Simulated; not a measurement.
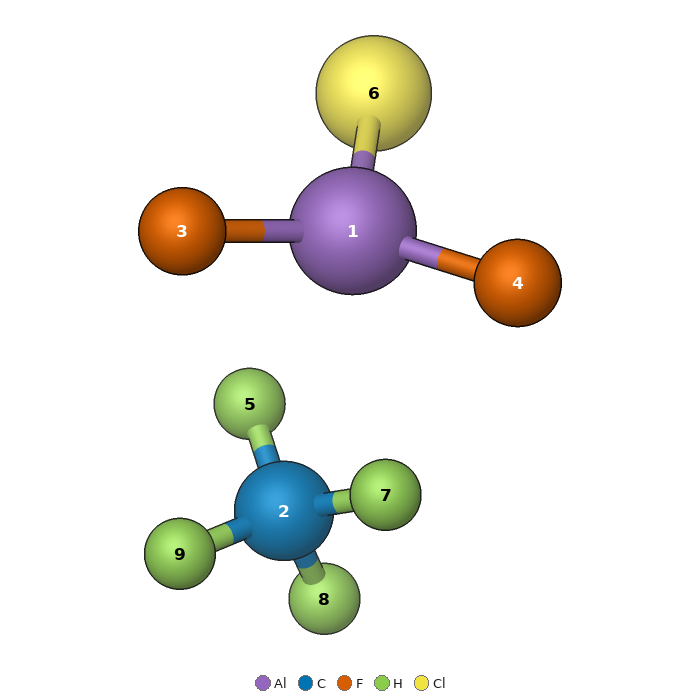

Computed geometry: PBE0-D4/def2-TZVP optimisation.

What are the angles F3–Al1–F4, F3–Al1–Cl6, F4–Al1–Cl6?

```csv
angle,degrees
F3–Al1–F4,118.5
F3–Al1–Cl6,119.5
F4–Al1–Cl6,118.4
```

Run time: the PBE0-D4/def2-TZVP run behind this (9 atoms in its input) needed 2.2 min of wall time on 4 threads of Intel Xeon at 2.5 GHz. The host was shared with other jobs. The program was a development build.
